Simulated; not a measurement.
# WS2: how the settings move a single-point run

How sensitive is a single-point run of WS2 to its settings? A reference run comes first, then five runs with altered input. The cell is built on a prototype (fluorite) and needn't be the phase found in nature.

Method: reference: DFT, HSE06, plane waves, PAW.

1 further run of the same task is left out (it didn't finish).

## 1. The starting structure

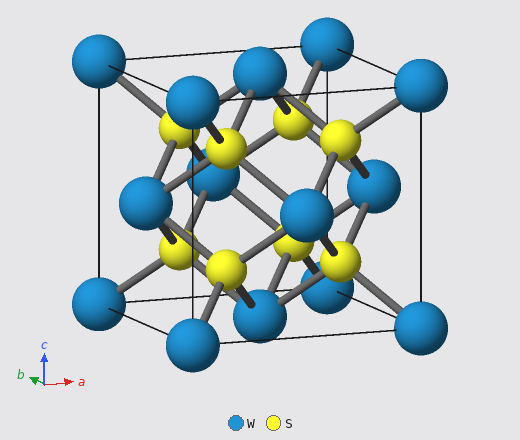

The starting structure, seen slightly off an axis (tungsten blue, sulfur yellow). Atoms on the faces are drawn again on the opposite ones. The cell drawn here is the conventional one.

As a file:

```cif
data_structure
_symmetry_space_group_name_H-M 'P 1'
_symmetry_Int_Tables_number 1
_cell_length_a 4.1453
_cell_length_b 4.1453
_cell_length_c 4.1453
_cell_angle_alpha 60.000
_cell_angle_beta 60.000
_cell_angle_gamma 60.000
_cell_volume 50.37
loop_
_atom_site_label
_atom_site_type_symbol
_atom_site_fract_x
_atom_site_fract_y
_atom_site_fract_z
_atom_site_occupancy
W1 W 0.00000 0.00000 0.00000 1
S1 S 0.25000 0.25000 0.25000 1
S2 S 0.75000 0.75000 0.75000 1
```

## 2. Baseline

input.yaml

```yaml
crystal:
  lattice:
    - [0.0, 2.9311595479, 2.9311595479]
    - [2.9311595479, 0.0, 2.9311595479]
    - [2.9311595479, 2.9311595479, 0.0]
  atoms:
    - { symbol: W, position: [0.0, 0.0, 0.0] }
    - { symbol: S, position: [0.25, 0.25, 0.25] }
    - { symbol: S, position: [0.75, 0.75, 0.75] }
kpoints:
  mp_grid: { grid: [4, 4, 4] }
hamiltonian:
  xc: hse06
scf:
  occupations: { method: fermi_dirac, width: 0.02 }
  n_extra_bands: 4
output:
  forces: true
  stress: true
  eigenvalues: true
  write_density: true
  write_potential: true
  elf: true
  volumetric_format: npy
```

Launch:

```console
$ dft run input.yaml --threads 4 --pin off --max-ram 3686MiB --backend cpu --events-out ev --progress --plain --runs-dir out
```

Log, shortened:

```text
Warning: output.stress: scf.convergence.dr2_threshold = 1e-7 eV (the SCF's general default) is looser than the 3e-10 eV advised for a printed stress (1e-10 eV for each atom of the cell: 3). What an SCF threshold leaves in a stress goes as its square root, and in the free energy as the [...]
Warning: output.stress: scf.exx.energy_threshold = 1e-6 eV is looser than the 3e-8 eV advised for a stress under a hybrid functional (1e-8 eV for each atom of the cell: 3). Every SCF of the exchange loop can meet its threshold on dr2 while the loop round them stops early: no threshold on [...]
Warning: RAYON_NUM_THREADS=4 ignored (pool sized by the plan → 4); use --threads N
scf.n_extra_bands = 4 over 13 filled bands (N_el = 26.0): the run solves 17 bands
[...]
Pseudopotentials: kind: paw
Pseudopotential: W, paw, valence charge 14, recommended cutoff 420 eV (normal), W.paw
Pseudopotential: S, paw, valence charge 6, recommended cutoff 420 eV (normal), S.paw
Functional definition: HSE06
[...]
Crystal: 3 atoms, lattice volume = 50.367 Å³
Basis set: ecut = 420 eV, 941 PW (Γ), exchange–correlation on 60×60×60 points (8 copies of the dense FFT grid, shifted against one another)
Bands: 17, of which v1, the nominal top of the filled ones, is band 13 counted from 1 (12 counted from 0)
Symmetry: 48 space group operations
Space group: Fm-3m (ITA 225), of the structure as read, at distance tolerance 3.7e-5 Å
k-points: 8 of 64
[...]
SCF iter   1: F=—  HF=-12188.906699 eV  |F-HF|=—  |Δ(HF+E_count)|=         —  Δρ=8.02e-3  dr2=2.24e-2  ethr=1.77e-3  ⟨swp⟩=5.2  Hψ=569  notcnv=0
[...]
Frozen-core exchange: fock
[...]
SCF 2 stopped early in 5 iterations: F = -12190.382145 eV  dr2 = 6.26e-6
hybrid outer 1: dexx = +8.740e-3 eV, tail = 2.10e-5 eV
[...]
Frozen-core exchange: fock
[...]
SCF iter   4: F=-12190.382134 eV  HF=-12190.382134 eV  |F-HF|=2.16e-9  |Δ(HF+E_count)|=   1.26e-8  Δρ=4.86e-6  dr2=4.34e-9  ethr=1.67e-10  ⟨swp⟩=3.6  Hψ=301  notcnv=0
[...]
hybrid outer 2: dexx = +7.228e-7 eV, tail = 1.32e-8 eV, Δε = 1.71e-3 eV (about 5.83e-5 eV left of the loop's levels)
hybrid SCF converged: 2 outer / 9 inner (+8 warm-up), last move |dexx| = 7.23e-7 eV, tail = 1.32e-8 eV
Stability not checked: this state was not tested for a lower state beside it, because the functional holds exact exchange (a hybrid, or Hartree-Fock), whose exchange loop this test does not read (fock_operator; see scf.lower_state_search)
Free energy (F): -12190.382134 eV
Frozen-core exchange: fock
[...]
E sigma→0 (E₀):  -12190.377177 eV
Entropy (-TS):   -0.009914 eV (-3.305 meV/atom)
Fermi energy:    12.586177 eV
[...]
--- Forces (eV/Å), atoms counted from 1 ---
  atom   1  W     -0.00000000     0.00000000     0.00000000
  atom   2  S      0.00000000     0.00000000    -0.00000000
  atom   3  S     -0.00000000    -0.00000000    -0.00000000
[...]
--- Stress (GPa, compression-positive) ---
       -3.998117      -0.000000       0.000000
       -0.000000      -3.998117       0.000000
        0.000000      -0.000000      -3.998117
  P = ⅓ Tr σ = -3.9981 GPa (-39.981 kbar)
--- Band table (eV; the first three rows and the last of 8) ---
  k-point 0: bands = ["-65.6602", "-28.4879", "-28.4879", "-28.4879", "-5.1906", "0.1568", "5.2717", "5.2717", "5.2717", "11.4446", "11.4446", "11.5127", "11.5127", "11.5127", "17.7576", "17.7576", "17.7576"]
[...]
```

Wall time 10 s (4 threads of Arm Neoverse N1, shared host); peak memory 0.66 GiB.

## 3. Changed: singularity regularized

Edit input.yaml of step 2 so:

```diff
@@ -16,2 +16,3 @@
   n_extra_bands: 4
+  exx: { singularity: regularized }
 output:
@@ -20,5 +21 @@
   eigenvalues: true
-  write_density: true
-  write_potential: true
-  elf: true
-  volumetric_format: npy
```

Launch:

```console
$ dft run input.yaml --threads 4 --pin off --max-ram 3686MiB --backend cpu --events-out ev --progress --plain --runs-dir out
```

Log, shortened:

```text
Warning: output.stress: scf.convergence.dr2_threshold = 1e-7 eV (the SCF's general default) is looser than the 3e-10 eV advised for a printed stress (1e-10 eV for each atom of the cell: 3). What an SCF threshold leaves in a stress goes as its square root, and in the free energy as the [...]
Warning: output.stress: scf.exx.energy_threshold = 1e-6 eV is looser than the 3e-8 eV advised for a stress under a hybrid functional (1e-8 eV for each atom of the cell: 3). Every SCF of the exchange loop can meet its threshold on dr2 while the loop round them stops early: no threshold on [...]
Warning: RAYON_NUM_THREADS=4 ignored (pool sized by the plan → 4); use --threads N
scf.n_extra_bands = 4 over 13 filled bands (N_el = 26.0): the run solves 17 bands
[...]
[... 4 set-up lines as earlier in the session ...]
[...]
Crystal: 3 atoms, lattice volume = 50.367 Å³
Basis set: ecut = 420 eV, 941 PW (Γ), exchange–correlation on 60×60×60 points (8 copies of the dense FFT grid, shifted against one another)
[...]
hybrid outer 2: dexx = +6.689e-7 eV, tail = 1.21e-8 eV, Δε = 1.68e-3 eV (about 5.64e-5 eV left of the loop's levels)
hybrid SCF converged: 2 outer / 9 inner (+8 warm-up), last move |dexx| = 6.69e-7 eV, tail = 1.21e-8 eV
Stability not checked: this state was not tested for a lower state beside it, because the functional holds exact exchange (a hybrid, or Hartree-Fock), whose exchange loop this test does not read (fock_operator; see scf.lower_state_search)
Free energy (F): -12190.383362 eV
Frozen-core exchange: fock
[...]
E sigma→0 (E₀):  -12190.378433 eV
Entropy (-TS):   -0.009858 eV (-3.286 meV/atom)
Fermi energy:    12.586401 eV
[...]
--- Forces (eV/Å), atoms counted from 1 ---
  atom   1  W     -0.00000000     0.00000000     0.00000000
  atom   2  S     -0.00000000    -0.00000000     0.00000000
  atom   3  S     -0.00000000    -0.00000000    -0.00000000
[...]
--- Stress (GPa, compression-positive) ---
       -4.011170      -0.000000       0.000000
       -0.000000      -4.011170       0.000000
        0.000000       0.000000      -4.011170
  P = ⅓ Tr σ = -4.0112 GPa (-40.112 kbar)
--- Band table (eV; the first three rows and the last of 8) ---
  k-point 0: bands = ["-65.6603", "-28.4879", "-28.4879", "-28.4879", "-5.1909", "0.1567", "5.2715", "5.2715", "5.2715", "11.4441", "11.4441", "11.5123", "11.5123", "11.5123", "17.7574", "17.7574", "17.7574"]
[...]
```

Wall time 10 s (4 threads of Arm Neoverse N1, shared host); peak memory 0.66 GiB.

The run with the changed singularity converges; its total energy is not set against the reference here.

## 4. Variant: exchange pbe, correlation pbe, coeff 0.75

Edit input.yaml of step 2 so:

```diff
@@ -12,3 +12,3 @@
 hamiltonian:
-  xc: hse06
+  xc: { exchange: pbe, correlation: pbe, exx: { coeff: 0.75 } }
 scf:
@@ -20,5 +20 @@
   eigenvalues: true
-  write_density: true
-  write_potential: true
-  elf: true
-  volumetric_format: npy
```

Launch:

```console
$ dft run input.yaml --threads 4 --pin off --max-ram 3686MiB --backend cpu --events-out ev --progress --plain --runs-dir out
```

Log, shortened:

```text
Warning: output.stress: scf.convergence.dr2_threshold = 1e-7 eV (the SCF's general default) is looser than the 3e-10 eV advised for a printed stress (1e-10 eV for each atom of the cell: 3). What an SCF threshold leaves in a stress goes as its square root, and in the free energy as the [...]
Warning: output.stress: scf.exx.energy_threshold = 1e-6 eV is looser than the 3e-8 eV advised for a stress under a hybrid functional (1e-8 eV for each atom of the cell: 3). Every SCF of the exchange loop can meet its threshold on dr2 while the loop round them stops early: no threshold on [...]
Warning: RAYON_NUM_THREADS=4 ignored (pool sized by the plan → 4); use --threads N
scf.n_extra_bands = 4 over 13 filled bands (N_el = 26.0): the run solves 17 bands
[...]
[... 3 set-up lines as earlier in the session ...]
Functional definition: unnamed
[...]
Crystal: 3 atoms, lattice volume = 50.367 Å³
Basis set: ecut = 420 eV, 941 PW (Γ), exchange–correlation on 60×60×60 points (8 copies of the dense FFT grid, shifted against one another)
[...]
hybrid outer 5: dexx = +5.530e-8 eV, tail = 1.21e-8 eV, Δε = 3.16e-4 eV (about 1.01e-4 eV left of the loop's levels), ΔF = 1.02e-16 eV/Å (tail 8.02e-17)
hybrid SCF converged: 5 outer / 32 inner (+9 warm-up), last move |dexx| = 5.53e-8 eV, tail = 1.21e-8 eV
Stability not checked: this state was not tested for a lower state beside it, because the functional holds exact exchange (a hybrid, or Hartree-Fock), whose exchange loop this test does not read (fock_operator; see scf.lower_state_search)
Free energy (F): -12187.002761 eV
Frozen-core exchange: fock
[...]
E sigma→0 (E₀):  -12186.998543 eV
Entropy (-TS):   -0.008435 eV (-2.812 meV/atom)
Fermi energy:    12.520451 eV
[...]
--- Forces (eV/Å), atoms counted from 1 ---
  atom   1  W     -0.00000000     0.00000000     0.00000000
  atom   2  S     -0.00000000     0.00000000     0.00000000
  atom   3  S     -0.00000000     0.00000000    -0.00000000
[...]
--- Stress (GPa, compression-positive) ---
      -12.084154       0.000000       0.000000
       -0.000000     -12.084154       0.000000
        0.000000       0.000000     -12.084154
  P = ⅓ Tr σ = -12.0842 GPa (-120.842 kbar)
--- Band table (eV; the first three rows and the last of 8) ---
  k-point 0: bands = ["-75.3280", "-35.3410", "-35.3410", "-35.3410", "-10.5868", "-4.2106", "1.8982", "1.8982", "1.8982", "9.5430", "9.5430", "9.5430", "10.0136", "10.0136", "19.6021", "19.6021", "19.6021"]
[...]
```

Wall time 14 s (4 threads of Arm Neoverse N1, shared host); peak memory 0.66 GiB.

A change of functional puts the total energy on another scale; the pressure goes from -4.0 to -12.1 GPa. At this fixed cell a lower pressure means that this functional prefers a smaller volume than the reference.

## 5. Changed: q_mesh [1, 1, 1]

Edit input.yaml of step 2 so:

```diff
@@ -16,2 +16,3 @@
   n_extra_bands: 4
+  exx: { q_mesh: [1, 1, 1] }
 output:
@@ -20,5 +21 @@
   eigenvalues: true
-  write_density: true
-  write_potential: true
-  elf: true
-  volumetric_format: npy
```

Launch:

```console
$ dft run input.yaml --threads 4 --pin off --max-ram 3686MiB --backend cpu --events-out ev --progress --plain --runs-dir out
```

Log, shortened:

```text
Warning: scf.exx.q_mesh [1, 1, 1] is not taken up, since a mesh coarser than the k-mesh can give wrong forces and states. The exchange is summed over the k-mesh [4, 4, 4], as with the key left out
Warning: output.stress: scf.convergence.dr2_threshold = 1e-7 eV (the SCF's general default) is looser than the 3e-10 eV advised for a printed stress (1e-10 eV for each atom of the cell: 3). What an SCF threshold leaves in a stress goes as its square root, and in the free energy as the [...]
Warning: output.stress: scf.exx.energy_threshold = 1e-6 eV is looser than the 3e-8 eV advised for a stress under a hybrid functional (1e-8 eV for each atom of the cell: 3). Every SCF of the exchange loop can meet its threshold on dr2 while the loop round them stops early: no threshold on [...]
Warning: RAYON_NUM_THREADS=4 ignored (pool sized by the plan → 4); use --threads N
scf.n_extra_bands = 4 over 13 filled bands (N_el = 26.0): the run solves 17 bands
[...]
[... 4 set-up lines as earlier in the session ...]
[...]
Crystal: 3 atoms, lattice volume = 50.367 Å³
[...]
SCF iter   4: F=-12190.382134 eV  HF=-12190.382134 eV  |F-HF|=2.16e-9  |Δ(HF+E_count)|=   1.26e-8  Δρ=4.86e-6  dr2=4.34e-9  ethr=1.67e-10  ⟨swp⟩=3.6  Hψ=301  notcnv=0
[...]
hybrid outer 2: dexx = +7.228e-7 eV, tail = 1.32e-8 eV, Δε = 1.71e-3 eV (about 5.83e-5 eV left of the loop's levels)
hybrid SCF converged: 2 outer / 9 inner (+8 warm-up), last move |dexx| = 7.23e-7 eV, tail = 1.32e-8 eV
Stability not checked: this state was not tested for a lower state beside it, because the functional holds exact exchange (a hybrid, or Hartree-Fock), whose exchange loop this test does not read (fock_operator; see scf.lower_state_search)
Free energy (F): -12190.382134 eV
Frozen-core exchange: fock
[...]
E sigma→0 (E₀):  -12190.377177 eV
Entropy (-TS):   -0.009914 eV (-3.305 meV/atom)
Fermi energy:    12.586177 eV
[...]
--- Forces (eV/Å), atoms counted from 1 ---
  atom   1  W     -0.00000000     0.00000000     0.00000000
  atom   2  S      0.00000000     0.00000000    -0.00000000
  atom   3  S     -0.00000000    -0.00000000    -0.00000000
[...]
--- Stress (GPa, compression-positive) ---
       -3.998117      -0.000000       0.000000
       -0.000000      -3.998117       0.000000
        0.000000      -0.000000      -3.998117
  P = ⅓ Tr σ = -3.9981 GPa (-39.981 kbar)
--- Band table (eV; the first three rows and the last of 8) ---
  k-point 0: bands = ["-65.6602", "-28.4879", "-28.4879", "-28.4879", "-5.1906", "0.1568", "5.2717", "5.2717", "5.2717", "11.4446", "11.4446", "11.5127", "11.5127", "11.5127", "17.7576", "17.7576", "17.7576"]
[...]
```

Wall time 10 s (4 threads of Arm Neoverse N1, shared host); peak memory 0.66 GiB.

The log says that the typed q mesh is not taken up, so this run repeats the reference.

## 6. Changed: exchange pbe, correlation pbe, coeff 0.5, omega 0.2078

Edit input.yaml of step 2 so:

```diff
@@ -12,3 +12,6 @@
 hamiltonian:
-  xc: hse06
+  xc:
+    exchange: pbe
+    correlation: pbe
+    exx: { coeff: 0.5, omega: 0.2078 }
 scf:
@@ -20,5 +23 @@
   eigenvalues: true
-  write_density: true
-  write_potential: true
-  elf: true
-  volumetric_format: npy
```

Launch:

```console
$ dft run input.yaml --threads 4 --pin off --max-ram 3686MiB --backend cpu --events-out ev --progress --plain --runs-dir out
```

Log, shortened:

```text
Warning: output.stress: scf.convergence.dr2_threshold = 1e-7 eV (the SCF's general default) is looser than the 3e-10 eV advised for a printed stress (1e-10 eV for each atom of the cell: 3). What an SCF threshold leaves in a stress goes as its square root, and in the free energy as the [...]
Warning: output.stress: scf.exx.energy_threshold = 1e-6 eV is looser than the 3e-8 eV advised for a stress under a hybrid functional (1e-8 eV for each atom of the cell: 3). Every SCF of the exchange loop can meet its threshold on dr2 while the loop round them stops early: no threshold on [...]
Warning: RAYON_NUM_THREADS=4 ignored (pool sized by the plan → 4); use --threads N
scf.n_extra_bands = 4 over 13 filled bands (N_el = 26.0): the run solves 17 bands
[...]
[... 4 set-up lines as earlier in the session ...]
[...]
Crystal: 3 atoms, lattice volume = 50.367 Å³
Basis set: ecut = 420 eV, 941 PW (Γ), exchange–correlation on 60×60×60 points (8 copies of the dense FFT grid, shifted against one another)
[...]
hybrid outer 4: dexx = +3.035e-9 eV, tail = 6.09e-9 eV, Δε = 1.91e-4 eV (about 6.13e-5 eV left of the loop's levels), ΔF = 4.63e-17 eV/Å (tail 6.46e-4)
hybrid SCF converged: 4 outer / 22 inner (+8 warm-up), last move |dexx| = 3.04e-9 eV, tail = 6.09e-9 eV
Stability not checked: this state was not tested for a lower state beside it, because the functional holds exact exchange (a hybrid, or Hartree-Fock), whose exchange loop this test does not read (fock_operator; see scf.lower_state_search)
Free energy (F): -12192.008678 eV
Frozen-core exchange: fock
[...]
E sigma→0 (E₀):  -12192.004441 eV
Entropy (-TS):   -0.008476 eV (-2.825 meV/atom)
Fermi energy:    12.397566 eV
[...]
--- Forces (eV/Å), atoms counted from 1 ---
  atom   1  W     -0.00000000     0.00000000    -0.00000000
  atom   2  S      0.00000000     0.00000000     0.00000000
  atom   3  S     -0.00000000    -0.00000000    -0.00000000
[...]
--- Stress (GPa, compression-positive) ---
       -8.016636       0.000000      -0.000000
        0.000000      -8.016636      -0.000000
       -0.000000      -0.000000      -8.016636
  P = ⅓ Tr σ = -8.0166 GPa (-80.166 kbar)
--- Band table (eV; the first three rows and the last of 8) ---
  k-point 0: bands = ["-69.8784", "-31.3008", "-31.3008", "-31.3008", "-7.2464", "-1.3983", "4.1982", "4.1982", "4.1982", "11.0307", "11.0307", "11.0307", "11.1220", "11.1220", "18.1158", "18.1158", "18.1158"]
[...]
```

It took 13 s on 4 threads of Arm Neoverse N1, shared host; peak memory 0.66 GiB.

After a change of functional the difference of the totals has no physical meaning; the pressure goes from -4.0 to -8.0 GPa. At this fixed cell a lower pressure means that this functional prefers a smaller volume than the reference.

## 7. Variant: occupations.method methfessel_paxton, occupations.width 0.5

Edit input.yaml of step 2 so:

```diff
@@ -14,3 +14,3 @@
 scf:
-  occupations: { method: fermi_dirac, width: 0.02 }
+  occupations: { method: methfessel_paxton, width: 0.5 }
   n_extra_bands: 4
@@ -20,5 +20 @@
   eigenvalues: true
-  write_density: true
-  write_potential: true
-  elf: true
-  volumetric_format: npy
```

Launch:

```console
$ dft run input.yaml --threads 4 --pin off --max-ram 3686MiB --backend cpu --events-out ev --progress --plain --runs-dir out
```

Log, shortened:

```text
Warning: output.stress: scf.convergence.dr2_threshold = 1e-7 eV (the SCF's general default) is looser than the 3e-10 eV advised for a printed stress (1e-10 eV for each atom of the cell: 3). What an SCF threshold leaves in a stress goes as its square root, and in the free energy as the [...]
Warning: output.stress: scf.exx.energy_threshold = 1e-6 eV is looser than the 3e-8 eV advised for a stress under a hybrid functional (1e-8 eV for each atom of the cell: 3). Every SCF of the exchange loop can meet its threshold on dr2 while the loop round them stops early: no threshold on [...]
Warning: RAYON_NUM_THREADS=4 ignored (pool sized by the plan → 4); use --threads N
scf.n_extra_bands = 4 over 13 filled bands (N_el = 26.0): the run solves 17 bands
[...]
[... 4 set-up lines as earlier in the session ...]
[...]
Crystal: 3 atoms, lattice volume = 50.367 Å³
Basis set: ecut = 420 eV, 941 PW (Γ), exchange–correlation on 60×60×60 points (8 copies of the dense FFT grid, shifted against one another)
[...]
hybrid outer 2: dexx = +9.860e-7 eV, tail = 3.27e-8 eV, Δε = 2.21e-3 eV (about 1.09e-4 eV left of the loop's levels)
hybrid SCF converged: 2 outer / 11 inner (+8 warm-up), last move |dexx| = 9.86e-7 eV, tail = 3.27e-8 eV
Stability not checked: this state was not tested for a lower state beside it, because the functional holds exact exchange (a hybrid, or Hartree-Fock), whose exchange loop this test does not read (fock_operator; see scf.lower_state_search)
Free energy (F): -12190.431684 eV
Frozen-core exchange: fock
[...]
E sigma→0 (E₀):  -12190.407521 eV
Entropy (-TS):   -0.096655 eV (-32.218 meV/atom)
Fermi energy:    12.633884 eV
[...]
--- Forces (eV/Å), atoms counted from 1 ---
  atom   1  W     -0.00000000     0.00000000    -0.00000000
  atom   2  S      0.00000000     0.00000000     0.00000000
  atom   3  S     -0.00000000     0.00000000     0.00000000
[...]
--- Stress (GPa, compression-positive) ---
       -3.767910      -0.000000      -0.000000
       -0.000000      -3.767910      -0.000000
       -0.000000       0.000000      -3.767910
  P = ⅓ Tr σ = -3.7679 GPa (-37.679 kbar)
--- Band table (eV; the first three rows and the last of 8) ---
  k-point 0: bands = ["-65.5978", "-28.4338", "-28.4338", "-28.4338", "-5.1825", "0.1611", "5.2811", "5.2811", "5.2811", "11.4302", "11.4302", "11.5112", "11.5112", "11.5112", "17.7739", "17.7739", "17.7739"]
[...]
```

It took 10 s on 4 threads of Arm Neoverse N1, shared host; peak memory 0.66 GiB.

Changing the smearing moves the energy by -10.1 meV/atom (σ→0 values).

## 8. Side by side

| run | ending | energy change | pressure (GPa) | gap (eV) | force (eV/Å) | cycles | time |
| --- | --- | --- | --- | --- | --- | --- | --- |
| reference | converged | 0 | -4.0 | 0.00 | 0.00 | 17 | 10 s |
| 1: singularity regularized | converged | - | -4.0 | 0.00 | 0.00 | 17 | 10 s |
| 2: exchange pbe, correlation pbe, coeff 0.75 | converged | not comparable | -12.1 | 0.00 | 0.00 | 41 | 14 s |
| 3: q_mesh [1, 1, 1] | converged | - | -4.0 | 0.00 | 0.00 | 17 | 10 s |
| 4: exchange pbe, correlation pbe, coeff 0.5, omega 0.2078 | converged | not comparable | -8.0 | 0.00 | 0.00 | 30 | 13 s |
| 5: occupations.method methfessel_paxton, occupations.width 0.5 | converged | -10.1 meV/atom (σ→0) | -3.8 | 0.00 | 0.00 | 19 | 10 s |

Times don't compare one to one where runs were asked for different outputs or read a saved state (see the inputs); cycles may leave out searches for a lower state.

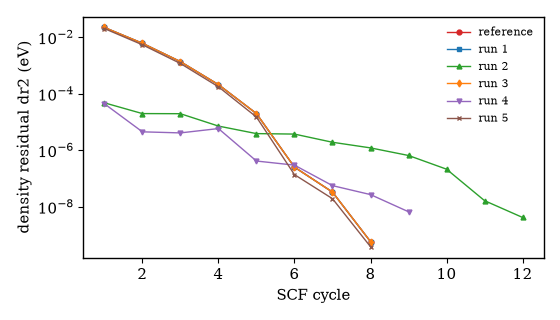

Residual by cycle in the longest SCF loop of each run; runs are numbered as in the table.

What this shows: «occupations.method methfessel_paxton, occupations.width 0.5» moves the energy by -10.1 meV/atom. The reference has no spin polarisation; with W present, a magnetic state may lie lower.
